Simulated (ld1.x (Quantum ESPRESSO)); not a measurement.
# Antimony: generating and testing an ultrasoft potential

Aim: build the potential from the settings below, then test how well it stands in for the atom: other configurations, scattering, ghost states and the plane-wave cutoff that it needs.

Program: ld1.x (Quantum ESPRESSO) 7.5. Reference atom: PBEsol, scalar-relativistic, spherical and spin-unpolarised. All values are calculated.

### 1 The atom and the settings

The settings as typed:

```
element                 : antimony (Sb, Z = 51)
type                    : ultrasoft
frozen core             : [Kr]
valence charge          : 15
reference configuration : 4d10 5s2 5p1 (charge +2)
partial waves           : 5s (bound): rcut 1.55, rcutus 1.95 bohr; 5s channel at -1 Ry: rcut 1.55, rcutus 1.95 bohr; 5p (bound): rcut 1.50, rcutus 2.05 bohr; 5p channel at 2 Ry: rcut 1.50, rcutus 2.05 bohr; 4d (bound): rcut 1.15, rcutus 1.60 bohr; 4d channel at -3.15 Ry: rcut 1.15, rcutus 1.60 bohr
local potential         : all-electron potential smoothed inside 1.55 bohr (lloc = -1)
core correction         : not asked for
augmentation charge     : built from norm-conserving waves at rcut, not smoothed further
```

The nodes and maxima of the atom's own shells, from an earlier all-electron run, set the scale for the radii.

All-electron outer shells of the reference configuration (PBEsol, scalar-relativistic, ld1.x):

| shell | level (eV) | outermost node (bohr) | outermost maximum (bohr) |
| --- | --- | --- | --- |
| 4p | -120.10 | 0.39 | 0.76 |
| 4d | -51.83 | 0.38 | 0.84 |
| 5s | -29.51 | 0.95 | 1.83 |
| 5p | -20.13 | 1.03 | 2.16 |
| 4f | -4.56 | – | 4.92 |

### 2 Generation

File Sb.in:

```
 &input
   title='Sb', zed=51., rel=1, dft='PBESOL', iswitch=3,
   config='[Kr] 4d10 5s2 5p1',
   nld=3, rlderiv=2.25, eminld=-6.0, emaxld=5.0, deld=0.02
 /
 &inputp
   pseudotype=3, tm=.true., lloc=-1, rcloc=1.55,
   nlcc=.false.,
   file_pseudopw='Sb.UPF', file_wfcaegen='ae.wfc', file_wfcncgen='nc.wfc', file_beta='beta', file_chi='chi', file_wfcusgen='us.wfc'
 /
6
5S  1  0   2.00   0.00  1.55  1.95  0.0
5S  1  0   0.00  -1.00  1.55  1.95  0.0
5P  2  1   1.00   0.00  1.50  2.05  0.0
5P  2  1   0.00   2.00  1.50  2.05  0.0
4D  3  2  10.00   0.00  1.15  1.60  0.0
4D  3  2   0.00  -3.15  1.15  1.60  0.0
 &test
   configts(1)='4d10 5s2 5p1'
 /
```

Started as:

```
$ ld1.x < Sb.in > Sb.out
```

Output in Sb.out (without the banner and most projector matrices):

```text
     Program LD1 v.7.5
     --------------------------- All-electron run ----------------------------

     Sb
     scalar relativistic calculation

     atomic number is 51.00
     dft =PBESOL   lsd =0 sic =0 latt =0  beta=0.20 tr2=1.0E-14
     Exchange-correlation= PBESOL
                           (   1   4  10   8   0   0   0)
     mesh =1243 r(mesh) =  98.80758 a.u. xmin = -7.00 dx = 0.01250
     1 Ry =  13.60569312 eV, c = 137.03599908

     n l     nl                  e(Ry)          e(Ha)          e(eV)
     1 0     1S 1( 2.00)     -2227.6626     -1113.8313    -30308.8932
     2 0     2S 1( 2.00)      -340.1618      -170.0809     -4628.1377
     2 1     2P 1( 6.00)      -305.5696      -152.7848     -4157.4858
     3 0     3S 1( 2.00)       -67.7676       -33.8838      -922.0246
     3 1     3P 1( 6.00)       -56.4930       -28.2465      -768.6263
     4 0     4S 1( 2.00)       -12.2815        -6.1408      -167.0989
     4 1     4P 1( 6.00)        -8.8271        -4.4135      -120.0987
     3 2     3D 1(10.00)       -39.2769       -19.6384      -534.3893
     4 2     4D 1(10.00)        -3.8098        -1.9049       -51.8349
     5 0     5S 1( 2.00)        -2.1686        -1.0843       -29.5057
     5 1     5P 1( 1.00)        -1.4793        -0.7396       -20.1268

     final scf error:  4.9E-15 reached in  23 iterations

     Etot =  -12955.469481 Ry,   -6477.734741 Ha, -176268.142026 eV

     Ekin =   13549.410382 Ry,    6774.705191 Ha,  184349.119660 eV
     Encl =  -31274.076128 Ry,  -15637.038064 Ha, -425505.482498 eV
     Eh   =    5102.687770 Ry,    2551.343885 Ha,   69425.603904 eV
     Exc  =    -333.491506 Ry,    -166.745753 Ha,   -4537.383092 eV

     normalization and overlap integrals

     s(1S/1S) =  1.000000  <r> =   0.0284  <r2> =    0.0011  r(max) =   0.0184
     s(2S/2S) =  1.000000  <r> =   0.1227  <r2> =    0.0177  r(max) =   0.1034
     s(2P/2P) =  1.000000  <r> =   0.1071  <r2> =    0.0140  r(max) =   0.0826
     s(3S/3S) =  1.000000  <r> =   0.3307  <r2> =    0.1251  r(max) =   0.2991
     s(3P/3P) =  1.000000  <r> =   0.3289  <r2> =    0.1255  r(max) =   0.2918
     s(4S/4S) =  1.000000  <r> =   0.7907  <r2> =    0.7071  r(max) =   0.7266
     s(4P/4P) =  1.000000  <r> =   0.8521  <r2> =    0.8289  r(max) =   0.7639
     s(3D/3D) =  1.000000  <r> =   0.3055  <r2> =    0.1107  r(max) =   0.2449
     s(4D/4D) =  1.000000  <r> =   1.0256  <r2> =    1.2399  r(max) =   0.8442
     s(5S/5S) =  1.000000  <r> =   2.0840  <r2> =    4.8856  r(max) =   1.8325
     s(5P/5P) =  1.000000  <r> =   2.4859  <r2> =    6.9841  r(max) =   2.1558

     ------------------------ End of All-electron run ------------------------

     --------------------- Generating US pseudopotential ---------------------

      Generating local potential from pseudized AE potential:
      Matching radius rcloc =   1.5500

      Local pseudo, rcloc= 1.558 Estimated cut-off energy=     9.83 Ry

      Wfc   5S  rcut= 1.558  Using Troullier-Martins method
      Wfc-us  5S rcutus= 1.951  Estimated cut-off energy=    11.98 Ry

      Wfc   5S  rcut= 1.558  Using Troullier-Martins method
      Wfc-us  5S rcutus= 1.951  Estimated cut-off energy=    13.92 Ry

      Wfc   5P  rcut= 1.482  Using Troullier-Martins method
      Wfc-us  5P rcutus= 2.051  Estimated cut-off energy=    17.53 Ry

      Wfc   5P  rcut= 1.482  Using Troullier-Martins method
      Wfc-us  5P rcutus= 2.051  Estimated cut-off energy=    24.94 Ry

      Wfc   4D  rcut= 1.154  Using Troullier-Martins method
      Wfc-us  4D rcutus= 1.597  Estimated cut-off energy=    47.09 Ry

      Wfc   4D  rcut= 1.154  Using Troullier-Martins method
      Wfc-us  4D rcutus= 1.597  Estimated cut-off energy=    55.25 Ry

     ------------------- End of pseudopotential generation -------------------

     [... the all-electron block is printed once more ...]


     Computing logarithmic derivative in   2.25228
     Message from routine run_pseudo:
     Warning: convergence not achieved
     Computing logarithmic derivative in   2.25228
     Computing the partial wave expansion
     R is outside the sphere for l=    0 j= 0.00
     R is outside the sphere for l=    0 j= 0.00
     R is outside the sphere for l=    1 j= 0.00
     R is outside the sphere for l=    1 j= 0.00
     R is outside the sphere for l=    2 j= 0.00
     R is outside the sphere for l=    2 j= 0.00

     ---------------------- Testing the pseudopotential ----------------------

     Sb
     scalar relativistic calculation

     atomic number is 51.00   valence charge is 15.00
     dft =PBESOL   lsd =0 sic =0 latt =0  beta=0.20 tr2=1.0E-14
     mesh =1243 r(mesh) =  98.80758 xmin = -7.00 dx = 0.01250

     n l     nl             e AE (Ry)        e PS (Ry)    De AE-PS (Ry)
     3 2     4D   1(10.00)       -3.80979       -3.80979        0.00000
     1 0     5S   1( 2.00)       -2.16863       -2.16863        0.00001
     2 1     5P   1( 1.00)       -1.47929       -1.47929        0.00000

     eps = 3.0E-12  iter =201

     Etot =  -12955.469481 Ry,   -6477.734741 Ha, -176268.142026 eV
     Etotps =  -159.523243 Ry,     -79.761621 Ha,   -2170.424290 eV

     Ekin =      53.517893 Ry,      26.758946 Ha,     728.148025 eV
     Encl =    -342.671858 Ry,    -171.335929 Ha,   -4662.288137 eV
     Ehrt =     120.782317 Ry,      60.391159 Ha,    1643.327144 eV
     Ecxc =     -16.832299 Ry,      -8.416150 Ha,    -229.015097 eV
     Epseu=      25.680704 Ry,      12.840352 Ha,     349.403777 eV

     ---------------------- End of pseudopotential test ----------------------
```

Wall time 3.8 s (1 thread of Intel Xeon 6975P-C, shared host). This counts the later configuration tests of the new file too.

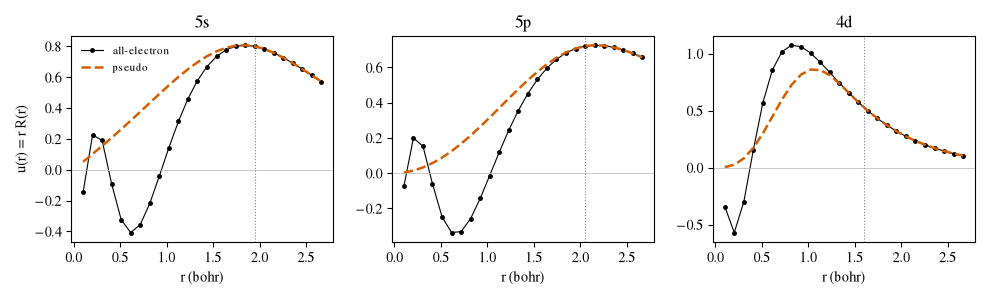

Bound waves of the atom and their pseudo partners (5s, 5p, 4d), with the matching radii dotted. The curves join 26 sampled radii, too few to resolve the innermost nodes.

(Part 1 of 2 ends here.)
